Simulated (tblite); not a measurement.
# C7H10OSi: geometry relaxation (part 1 of 2)

- system: C7H10OSi
- method: GFN2-xTB geometry optimisation, gas phase (tblite 0.8.0)

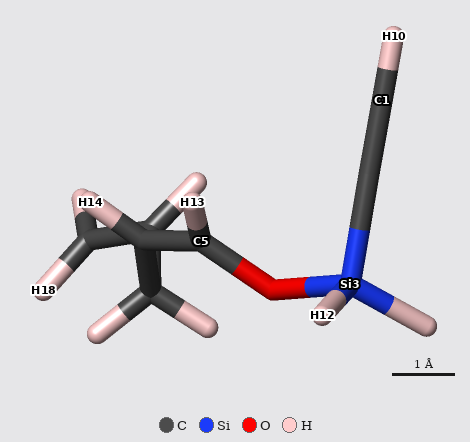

**Figure 1.** The input geometry (stick view, seen at a tilt; atoms are numbered from 1 in the order of the input).

## Input
```
{"job": {"kind": "relax", "xc": "GFN2-xTB", "basis": "xTB"}, "charge": 0, "multiplicity": 1}
C      3.919200     1.612000    -0.279500
C      3.463700     0.494800    -0.276000
Si     2.806300    -1.222500    -0.260800
O      1.076800    -1.041500    -0.077500
C      0.564500    -0.197000     0.930900
C     -0.737100     0.031900     1.046700
C     -1.720700    -0.603400     0.138500
C     -2.425200     0.538700    -0.535300
C     -3.752500     0.590400    -0.341800
H      4.305900     2.598700    -0.292100
H      3.174500    -1.922600    -1.495100
H      3.417500    -1.886500     0.900700
H      1.236800     0.301000     1.625400
H     -1.102900     0.692300     1.817000
H     -1.258300    -1.246000    -0.616400
H     -2.479300    -1.199700     0.694600
H     -1.900600     1.262400    -1.146600
H     -4.229500    -0.182600     0.289100
H     -4.368800     1.388900    -0.789400
```

The first line tells a small driver script what to run in tblite; the rest is the geometry in Å.

Machine: 1 CPU thread, shared host.

Launched with:
```bash
OMP_NUM_THREADS=1 python <driver script> task.json out
```

## Output
```
step      E/eV     max force
  0    -701.37818    2.210
  1    -701.55250    1.443
  2    -701.61814    3.343
  3    -701.67591    1.766
  4    -701.71927    0.718
  5    -701.74879    0.482
  6    -701.80201    0.614
  7    -701.82371    0.458
  8    -701.85488    0.272
  9    -701.86946    0.338
 10    -701.88047    0.279
 11    -701.88888    0.185
 12    -701.89689    0.168
 13    -701.90233    0.158
 14    -701.90612    0.122
 15    -701.90934    0.132
 16    -701.91187    0.116
 17    -701.91354    0.104
 18    -701.91476    0.070
 19    -701.91594    0.089
 20    -701.91716    0.087
 21    -701.91830    0.100
 22    -701.91937    0.098
 23    -701.92049    0.094
 24    -701.92160    0.065
 25    -701.92250    0.063
 26    -701.92319    0.063
 27    -701.92396    0.075
 28    -701.92513    0.086
 29    -701.92682    0.106
 30    -701.92853    0.111
 31    -701.92961    0.066
 32    -701.93018    0.055
 33    -701.93075    0.070
 34    -701.93162    0.091
 35    -701.93272    0.103
 36    -701.93386    0.072
 37    -701.93496    0.095
 38    -701.93615    0.096
 39    -701.93745    0.110
 40    -701.93863    0.090
 41    -701.93949    0.059
 42    -701.94011    0.048
 43    -701.94062    0.064
 44    -701.94103    0.059
 45    -701.94131    0.041
 46    -701.94151    0.039
 47    -701.94172    0.040
 48    -701.94195    0.050
 49    -701.94218    0.039
 50    -701.94239    0.033
 51    -701.94262    0.036
 52    -701.94294    0.044
 53    -701.94337    0.053
 54    -701.94377    0.040
 55    -701.94403    0.035
 56    -701.94420    0.034
 57    -701.94437    0.034
 58    -701.94458    0.033
 59    -701.94481    0.033
 60    -701.94502    0.031
 61    -701.94524    0.034
 62    -701.94553    0.042
 63    -701.94589    0.042
 64    -701.94628    0.037
 65    -701.94660    0.040
 66    -701.94688    0.037
 67    -701.94714    0.032
 68    -701.94738    0.062
 69    -701.94755    0.024
 70    -701.94768    0.024
 71    -701.94783    0.030
 72    -701.94804    0.032
 73    -701.94826    0.036
 74    -701.94844    0.030
 75    -701.94859    0.031
 76    -701.94874    0.039
 77    -701.94895    0.043
 78    -701.94920    0.042
 79    -701.94942    0.032
 80    -701.94957    0.029
 81    -701.94967    0.030
 82    -701.94975    0.027
 83    -701.94982    0.020
 84    -701.94988    0.024
 85    -701.94995    0.025
 86    -701.95002    0.018
 87    -701.95008    0.019
 88    -701.95013    0.018
 89    -701.95016    0.011
 90    -701.95019    0.010
 91    -701.95020    0.011
 92    -701.95022    0.009
```

## Trajectory as extended XYZ (Å, eV, eV/Å), 25 of the 93 frames kept, from step=0 to step=92
```
19
Properties=species:S:1:pos:R:3:forces:R:3 step=0 energy=-701.37818
C     3.9192    1.6120   -0.2795   -0.0950  -0.1450  -0.0190
C     3.4637    0.4948   -0.2760    0.3980   0.7430  -0.0640
Si    2.8063   -1.2225   -0.2608   -1.5960  -0.0070   0.2880
O     1.0768   -1.0415   -0.0775    1.6810   0.7750   1.2070
C     0.5645   -0.1970    0.9309    0.3080  -0.5340  -0.7660
C    -0.7371    0.0319    1.0467    0.6990  -0.6940   0.0430
C    -1.7207   -0.6034    0.1385   -0.5090   0.1610  -0.3220
C    -2.4252    0.5387   -0.5353   -2.1220  -0.5520   0.2530
C    -3.7525    0.5904   -0.3418    0.4660   0.4900  -0.3440
H     4.3059    2.5987   -0.2921   -0.1050  -0.2530   0.0200
H     3.1745   -1.9226   -1.4951   -0.4730   0.1060   0.0800
H     3.4175   -1.8865    0.9007   -0.2090  -0.0150   0.0270
H     1.2368    0.3010    1.6254    0.2930  -0.2930  -0.4010
H    -1.1029    0.6923    1.8170    0.0040  -0.0520  -0.0390
H    -1.2583   -1.2460   -0.6164    0.2300   0.0780   0.2590
H    -2.4793   -1.1997    0.6946    0.5670   0.2970  -0.2450
H    -1.9006    1.2624   -1.1466    0.0580  -0.2620   0.2070
H    -4.2295   -0.1826    0.2891    0.1140   0.8310  -0.6220
H    -4.3688    1.3889   -0.7894    0.2910  -0.6780   0.4410
19
Properties=species:S:1:pos:R:3:forces:R:3 step=4 energy=-701.71927
C     3.9176    1.6135   -0.2806    0.1880   0.5160  -0.0150
C     3.4730    0.5000   -0.2801    0.0370  -0.2110  -0.0470
Si    2.7706   -1.2137   -0.2473    0.0480   0.1150   0.1420
O     1.1440   -1.0160   -0.0300    0.2800   0.0340   0.1890
C     0.5813   -0.2047    0.9191    0.2170  -0.1180  -0.0820
C    -0.7183   -0.0007    1.0440   -0.0010  -0.0770  -0.0310
C    -1.7295   -0.5938    0.1253   -0.0420  -0.0570  -0.0390
C    -2.4695    0.5212   -0.5420    0.2200  -0.2760   0.0170
C    -3.7620    0.6043   -0.3473   -0.6160   0.3370  -0.1490
H     4.3057    2.5978   -0.2911   -0.0750  -0.1830   0.0110
H     3.1351   -1.9118   -1.4837   -0.5130   0.0990   0.0740
H     3.4002   -1.8854    0.8990   -0.1440  -0.0270   0.0590
H     1.2550    0.2844    1.6028    0.3090   0.0170   0.0320
H    -1.0917    0.6776    1.8048    0.1570  -0.1910  -0.1140
H    -1.2464   -1.2401   -0.6058    0.1460   0.0120  -0.0500
H    -2.4557   -1.1924    0.6884    0.1630  -0.0090  -0.0150
H    -1.9080    1.2359   -1.1267    0.0030  -0.0940   0.0130
H    -4.2374   -0.1451    0.2632   -0.3010   0.1340  -0.0470
H    -4.3737    1.3783   -0.7793   -0.0760  -0.0220   0.0520
19
Properties=species:S:1:pos:R:3:forces:R:3 step=8 energy=-701.85488
C     3.9246    1.6381   -0.2843    0.0840   0.0870   0.0040
C     3.5171    0.5102   -0.2931    0.1580   0.0050   0.0260
Si    2.8114   -1.1868   -0.2140   -0.0820  -0.1860  -0.0270
O     1.2030   -1.0179    0.0097   -0.0860  -0.0510  -0.1340
C     0.6235   -0.2105    0.9309    0.1420  -0.0840  -0.0270
C    -0.6837   -0.0320    1.0226   -0.0660   0.2030   0.0380
C    -1.7208   -0.6114    0.1108    0.0420   0.0350   0.0240
C    -2.5060    0.4874   -0.5462   -0.1070   0.1130   0.1010
C    -3.8094    0.6303   -0.3664    0.1690  -0.1430   0.0280
H     4.3087    2.6108   -0.2892    0.0630   0.2610  -0.0180
H     2.9780   -1.8862   -1.4699   -0.1870  -0.0620  -0.1510
H     3.3654   -1.8987    0.9272    0.1700  -0.0770   0.1980
H     1.3241    0.2804    1.6000   -0.1950   0.0110   0.0480
H    -1.0506    0.6322    1.7848   -0.0390   0.0910   0.1430
H    -1.2087   -1.2367   -0.6213   -0.1050  -0.0170  -0.1130
H    -2.4192   -1.2132    0.6936    0.0450  -0.1990   0.0140
H    -1.9163    1.1940   -1.1152   -0.1030  -0.0110  -0.0870
H    -4.3306   -0.0942    0.2415   -0.1310   0.0570  -0.0330
H    -4.4201    1.4135   -0.7892    0.2280  -0.0320  -0.0340
19
Properties=species:S:1:pos:R:3:forces:R:3 step=12 energy=-701.89689
C     3.9409    1.6547   -0.2848    0.0270  -0.1130   0.0010
C     3.5555    0.5135   -0.2899    0.0630  -0.0020   0.0540
Si    2.8202   -1.1998   -0.2074    0.0970   0.1370   0.0040
O     1.2058   -1.0235    0.0016    0.0480   0.0900   0.0630
C     0.6310   -0.2204    0.9304   -0.0850   0.0450  -0.0090
C    -0.6751   -0.0163    1.0198   -0.0860  -0.0800   0.0130
C    -1.7139   -0.6125    0.1137   -0.0150  -0.0250   0.0210
C    -2.5118    0.4845   -0.5309    0.0320  -0.0870   0.0050
C    -3.8137    0.6217   -0.3661   -0.0510   0.0110   0.0410
H     4.3139    2.6434   -0.2920   -0.0740  -0.1370  -0.0160
H     2.9045   -1.8888   -1.4872   -0.0780   0.0070   0.0560
H     3.3816   -1.9089    0.9573    0.0220   0.0890  -0.1390
H     1.3149    0.2796    1.6082   -0.0350  -0.0510   0.0010
H    -1.0435    0.6344    1.7998    0.0310   0.0040  -0.0390
H    -1.2183   -1.2322   -0.6401   -0.0260   0.1020   0.0160
H    -2.3953   -1.2460    0.6932    0.0940   0.0080  -0.0160
H    -1.9372    1.1830   -1.1265   -0.0640  -0.0090   0.0090
H    -4.3765   -0.0758    0.2332    0.0010  -0.0300   0.0220
H    -4.3929    1.4187   -0.8000    0.0970   0.0420  -0.0890
19
Properties=species:S:1:pos:R:3:forces:R:3 step=15 energy=-701.90934
C     3.9531    1.6521   -0.2849    0.0250  -0.0420   0.0040
C     3.5796    0.5088   -0.2822    0.0380  -0.0410   0.0150
Si    2.8321   -1.1910   -0.2054   -0.0730   0.0040  -0.0420
O     1.2191   -1.0125    0.0090   -0.0200   0.0210  -0.0480
C     0.6262   -0.2191    0.9297    0.0610   0.0150   0.0300
C    -0.6791   -0.0213    1.0209    0.0380   0.0020   0.0130
C    -1.7127   -0.6136    0.1157   -0.0310  -0.0520  -0.0230
C    -2.5180    0.4728   -0.5246   -0.0720   0.0360  -0.0080
C    -3.8189    0.6205   -0.3624   -0.0310   0.0030  -0.0050
H     4.3081    2.6432   -0.2952   -0.0010  -0.0090  -0.0130
H     2.8584   -1.8865   -1.4840   -0.0020   0.0130   0.0450
H     3.3907   -1.9016    0.9522    0.0740   0.0300  -0.0660
H     1.3077    0.2720    1.6110   -0.0010   0.0550   0.1090
H    -1.0359    0.6338    1.7997   -0.0500   0.0220   0.0110
H    -1.2228   -1.2180   -0.6470    0.1010  -0.0080  -0.0720
H    -2.3734   -1.2612    0.6922   -0.0890  -0.0700   0.0680
H    -1.9557    1.1732   -1.1274    0.0190   0.0060  -0.0010
H    -4.3980   -0.0683    0.2307    0.0060  -0.0090   0.0330
H    -4.3703    1.4258   -0.8156    0.0060   0.0230  -0.0510
19
Properties=species:S:1:pos:R:3:forces:R:3 step=19 energy=-701.91594
C     3.9642    1.6443   -0.2843    0.0080  -0.0080  -0.0020
C     3.5966    0.4992   -0.2760    0.0090   0.0170  -0.0220
Si    2.8262   -1.1879   -0.2093    0.0180   0.0020   0.0040
O     1.2173   -0.9995    0.0065   -0.0120   0.0480   0.0470
C     0.6271   -0.2138    0.9360   -0.0460   0.0290   0.0380
C    -0.6806   -0.0225    1.0237   -0.0380   0.0000   0.0040
C    -1.7152   -0.6208    0.1155    0.0250   0.0130   0.0100
C    -2.5245    0.4691   -0.5213    0.0340  -0.0390   0.0040
C    -3.8251    0.6206   -0.3620    0.0120   0.0010  -0.0180
H     4.3058    2.6400   -0.2993    0.0280  -0.0160  -0.0030
H     2.8419   -1.8869   -1.4803   -0.0050  -0.0250  -0.0500
H     3.4109   -1.8924    0.9359    0.0410  -0.0180  -0.0110
H     1.3006    0.2763    1.6297   -0.0050   0.0000   0.0060
H    -1.0422    0.6360    1.7996   -0.0370  -0.0310  -0.0100
H    -1.2131   -1.2099   -0.6569   -0.0110   0.0090   0.0520
H    -2.3741   -1.2760    0.6966    0.0420   0.0260  -0.0740
H    -1.9624    1.1693   -1.1268    0.0130  -0.0300   0.0220
H    -4.4043   -0.0660    0.2353   -0.0170   0.0490  -0.0130
H    -4.3589    1.4301   -0.8302   -0.0590  -0.0250   0.0170
19
Properties=species:S:1:pos:R:3:forces:R:3 step=23 energy=-701.92049
C     3.9762    1.6388   -0.2850    0.0060   0.0090  -0.0150
C     3.6121    0.4928   -0.2790   -0.0300  -0.0030  -0.0370
Si    2.8235   -1.1870   -0.2133    0.0290   0.0070  -0.0190
O     1.2182   -0.9779    0.0169    0.0580  -0.0280   0.0220
C     0.6217   -0.2028    0.9509    0.0150  -0.0040  -0.0150
C    -0.6879   -0.0224    1.0290    0.0010   0.0210   0.0400
C    -1.7121   -0.6235    0.1152   -0.0160   0.0070  -0.0160
C    -2.5273    0.4603   -0.5199   -0.0170   0.0490  -0.0320
C    -3.8278    0.6210   -0.3669   -0.0060  -0.0090   0.0170
H     4.3143    2.6356   -0.3032    0.0420  -0.0140   0.0060
H     2.8230   -1.8910   -1.4871   -0.0220   0.0290   0.0320
H     3.4378   -1.8910    0.9194   -0.0200  -0.0210  -0.0270
H     1.2939    0.2823    1.6493   -0.0350   0.0200   0.0140
H    -1.0608    0.6305    1.8007   -0.0560   0.0210   0.0730
H    -1.2025   -1.2043   -0.6551    0.0230  -0.0250  -0.0230
H    -2.3675   -1.2864    0.6844   -0.0200  -0.0430   0.0190
H    -1.9619    1.1579   -1.1217    0.0350   0.0270  -0.0490
H    -4.4168   -0.0504    0.2357   -0.0100  -0.0350   0.0140
H    -4.3660    1.4268   -0.8378    0.0220  -0.0070  -0.0030
19
Properties=species:S:1:pos:R:3:forces:R:3 step=27 energy=-701.92396
C     3.9861    1.6354   -0.2897    0.0150   0.0080  -0.0200
C     3.6168    0.4912   -0.2912    0.0000   0.0290  -0.0290
Si    2.8266   -1.1848   -0.2179   -0.0360   0.0200   0.0270
O     1.2259   -0.9666    0.0319   -0.0510   0.0000   0.0390
C     0.6164   -0.1942    0.9615   -0.0230   0.0050   0.0370
C    -0.6959   -0.0189    1.0396   -0.0110  -0.0290  -0.0250
C    -1.7118   -0.6242    0.1136    0.0060  -0.0080   0.0100
C    -2.5283    0.4608   -0.5245    0.0210  -0.0340   0.0120
C    -3.8294    0.6195   -0.3675    0.0170   0.0030  -0.0080
H     4.3319    2.6290   -0.3046    0.0400   0.0060   0.0030
H     2.8070   -1.8893   -1.4888   -0.0260   0.0120  -0.0120
H     3.4540   -1.8960    0.9010   -0.0130  -0.0280   0.0020
H     1.2806    0.2918    1.6667   -0.0070   0.0220   0.0130
H    -1.0851    0.6273    1.8144    0.0440  -0.0530  -0.0300
H    -1.1919   -1.2029   -0.6546   -0.0040   0.0380   0.0160
H    -2.3654   -1.2989    0.6755    0.0030   0.0330  -0.0110
H    -1.9559    1.1549   -1.1281   -0.0520  -0.0140  -0.0070
H    -4.4235   -0.0471    0.2382    0.0600  -0.0200  -0.0160
H    -4.3678    1.4222   -0.8432    0.0170   0.0100  -0.0010
19
Properties=species:S:1:pos:R:3:forces:R:3 step=31 energy=-701.92961
C     4.0120    1.6344   -0.3071    0.0260  -0.0230  -0.0050
C     3.6225    0.4964   -0.3258   -0.0130   0.0200   0.0430
Si    2.8172   -1.1740   -0.2176    0.0000   0.0530  -0.0390
O     1.2266   -0.9494    0.0745   -0.0210  -0.0040  -0.0160
C     0.6030   -0.1790    0.9939   -0.0090  -0.0250   0.0260
C    -0.7123   -0.0223    1.0541   -0.0010  -0.0120   0.0270
C    -1.7104   -0.6281    0.1119    0.0240  -0.0010  -0.0140
C    -2.5262    0.4541   -0.5315    0.0140  -0.0140   0.0040
C    -3.8259    0.6168   -0.3710    0.0130  -0.0260  -0.0220
H     4.3831    2.6204   -0.3062    0.0070  -0.0360  -0.0250
H     2.7636   -1.8766   -1.4908   -0.0390   0.0280  -0.0010
H     3.4747   -1.9149    0.8648   -0.0250   0.0260   0.0190
H     1.2510    0.3194    1.7056    0.0120  -0.0110   0.0100
H    -1.1161    0.6042    1.8341    0.0000   0.0340   0.0090
H    -1.1704   -1.1889   -0.6534   -0.0070  -0.0250  -0.0180
H    -2.3649   -1.3138    0.6594    0.0060   0.0400  -0.0290
H    -1.9630    1.1453   -1.1462    0.0070  -0.0210   0.0100
H    -4.4132   -0.0524    0.2379    0.0130   0.0150  -0.0090
H    -4.3611    1.4178   -0.8540   -0.0060  -0.0170   0.0280
19
Properties=species:S:1:pos:R:3:forces:R:3 step=34 energy=-701.93162
C     4.0240    1.6328   -0.3127    0.0290   0.0230   0.0030
C     3.6230    0.5000   -0.3286   -0.0190  -0.0330   0.0320
Si    2.8141   -1.1646   -0.2206   -0.0490  -0.0660   0.0380
O     1.2247   -0.9454    0.0847    0.0050   0.0070  -0.0090
C     0.5997   -0.1792    1.0066    0.0240  -0.0080  -0.0080
C    -0.7159   -0.0255    1.0612    0.0110   0.0230   0.0120
C    -1.7059   -0.6295    0.1095    0.0020   0.0010   0.0050
C    -2.5240    0.4493   -0.5331    0.0080   0.0270  -0.0270
C    -3.8236    0.6127   -0.3755    0.0030  -0.0070   0.0120
H     4.3991    2.6150   -0.3107    0.0400   0.0390  -0.0280
H     2.7408   -1.8677   -1.4918   -0.0210   0.0270  -0.0180
H     3.4742   -1.9153    0.8585   -0.0390   0.0630  -0.0290
H     1.2463    0.3240    1.7170   -0.0010  -0.0390   0.0080
H    -1.1222    0.6016    1.8395   -0.0190   0.0200   0.0030
H    -1.1652   -1.1886   -0.6562    0.0170  -0.0200  -0.0060
H    -2.3631   -1.3130    0.6513   -0.0300  -0.0380   0.0150
H    -1.9645    1.1388   -1.1499    0.0490   0.0250  -0.0250
H    -4.4109   -0.0513    0.2361   -0.0160  -0.0360   0.0240
H    -4.3604    1.4152   -0.8531    0.0070  -0.0070  -0.0030
19
Properties=species:S:1:pos:R:3:forces:R:3 step=38 energy=-701.93615
C     4.0636    1.6256   -0.3287   -0.0250  -0.0210   0.0110
C     3.6171    0.5086   -0.3318    0.0240   0.0450   0.0090
Si    2.7897   -1.1501   -0.2253    0.0190   0.0610  -0.0330
O     1.2119   -0.9300    0.1133   -0.0290  -0.0040   0.0020
C     0.5866   -0.1754    1.0423   -0.0430   0.0400  -0.0250
C    -0.7304   -0.0272    1.0841   -0.0280   0.0080  -0.0540
C    -1.6970   -0.6333    0.1059   -0.0390   0.0010   0.0090
C    -2.5118    0.4446   -0.5455   -0.0050  -0.0100   0.0030
C    -3.8122    0.5990   -0.3813    0.0070   0.0330   0.0280
H     4.4601    2.6017   -0.3315    0.0190  -0.0430  -0.0280
H     2.6854   -1.8376   -1.5023   -0.0150   0.0180  -0.0280
H     3.4709   -1.9036    0.8286    0.0130  -0.0210   0.0620
H     1.2257    0.3293    1.7580    0.0260  -0.0610   0.0110
H    -1.1532    0.5980    1.8572   -0.0070  -0.0360  -0.0360
H    -1.1450   -1.1891   -0.6575    0.0180   0.0310   0.0890
H    -2.3689   -1.3195    0.6297    0.0350  -0.0210   0.0050
H    -1.9536    1.1312   -1.1691    0.0050  -0.0050   0.0180
H    -4.3945   -0.0644    0.2392    0.0360  -0.0010  -0.0210
H    -4.3542    1.4014   -0.8529   -0.0100  -0.0130  -0.0220
19
Properties=species:S:1:pos:R:3:forces:R:3 step=42 energy=-701.94011
C     4.0915    1.6218   -0.3384   -0.0090   0.0130  -0.0040
C     3.6145    0.5183   -0.3295    0.0040  -0.0120  -0.0180
Si    2.7723   -1.1320   -0.2310    0.0030  -0.0210   0.0260
O     1.1993   -0.9193    0.1326    0.0050   0.0010  -0.0480
C     0.5725   -0.1679    1.0627    0.0130  -0.0370  -0.0150
C    -0.7451   -0.0254    1.0930    0.0070   0.0160   0.0280
C    -1.6961   -0.6354    0.1047    0.0230  -0.0040   0.0090
C    -2.5040    0.4399   -0.5556   -0.0110  -0.0070   0.0190
C    -3.8027    0.5956   -0.3818   -0.0100   0.0040  -0.0320
H     4.5137    2.5856   -0.3557    0.0280   0.0020  -0.0110
H     2.6364   -1.8058   -1.5152    0.0180   0.0350   0.0190
H     3.4640   -1.8929    0.8170   -0.0160   0.0000  -0.0100
H     1.2159    0.3157    1.7897   -0.0410  -0.0130  -0.0040
H    -1.1794    0.5903    1.8639   -0.0310   0.0180   0.0280
H    -1.1233   -1.1865   -0.6424    0.0270  -0.0100  -0.0200
H    -2.3673   -1.3302    0.6165    0.0090  -0.0010   0.0270
H    -1.9419    1.1238   -1.1792   -0.0220  -0.0130   0.0230
H    -4.3765   -0.0752    0.2379    0.0140   0.0110  -0.0010
H    -4.3535    1.3889   -0.8568   -0.0120   0.0200  -0.0160
19
Properties=species:S:1:pos:R:3:forces:R:3 step=46 energy=-701.94151
C     4.1007    1.6215   -0.3433    0.0080  -0.0020  -0.0120
C     3.6154    0.5214   -0.3324    0.0040   0.0020  -0.0040
Si    2.7667   -1.1259   -0.2297   -0.0070   0.0180  -0.0010
O     1.1936   -0.9140    0.1325   -0.0130   0.0200   0.0020
C     0.5666   -0.1703    1.0689   -0.0140   0.0030   0.0150
C    -0.7506   -0.0233    1.1002   -0.0100  -0.0200   0.0000
C    -1.6930   -0.6370    0.1060   -0.0120   0.0020  -0.0010
C    -2.5024    0.4363   -0.5563    0.0000   0.0000  -0.0100
C    -3.8011    0.5942   -0.3868   -0.0060  -0.0140   0.0000
H     4.5390    2.5784   -0.3669    0.0070  -0.0070  -0.0060
H     2.6217   -1.7880   -1.5176    0.0280   0.0090  -0.0040
H     3.4600   -1.8907    0.8120   -0.0080  -0.0130   0.0100
H     1.2053    0.3085    1.8017    0.0130  -0.0050   0.0020
H    -1.1933    0.5890    1.8709    0.0220  -0.0150   0.0000
H    -1.1115   -1.1853   -0.6384   -0.0120   0.0130   0.0080
H    -2.3633   -1.3347    0.6162    0.0130  -0.0010   0.0070
H    -1.9412    1.1194   -1.1797    0.0140   0.0070  -0.0040
H    -4.3684   -0.0773    0.2371   -0.0380   0.0090   0.0000
H    -4.3538    1.3872   -0.8619    0.0110  -0.0080  -0.0030
```

Cost: the GFN2-xTB geometry optimisation behind this (19 atoms in its input) took 1.2 s of wall time on one thread of Arm Neoverse N1, with a peak memory of 0.18 GiB. The machine was shared, so the time is rough.
